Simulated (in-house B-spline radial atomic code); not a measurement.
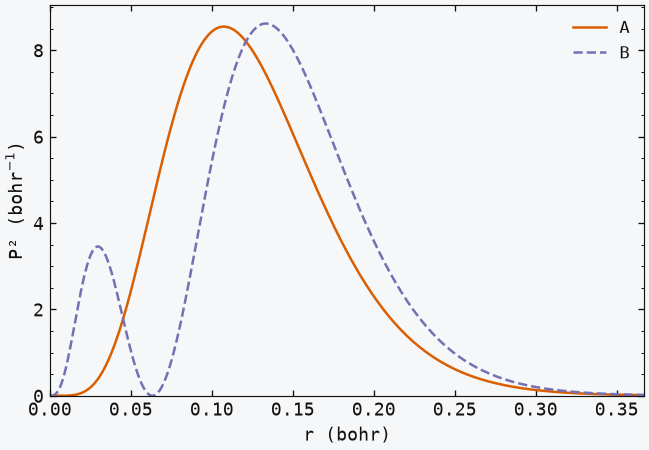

The uranium ion U⁷²⁺ in the configuration [Ar] 3d2 (high spin). All numbers are computed, not measured: scalar-relativistic (spin-free one-electron X2C) OLYP, spin-polarised, spherical fractional occupations, Fermi nucleus, basis-set limit (an in-house B-spline radial code). Radial functions and radii carry no picture-change correction.

The plot shows the radial probability densities P² of 3p up and 3d up.

### Which curve belongs to which orbital?

A is 3d up; B is 3p up. 3d up: outer maximum at 0.107 bohr, ⟨r⟩ = 0.127 bohr, 0 nodes, eigenvalue −8824 eV; 3p up: outer maximum at 0.133 bohr, ⟨r⟩ = 0.141 bohr, 1 node, eigenvalue −9615 eV.

Time and hardware: the run behind this took 0.12 s on one thread (processor not recorded).
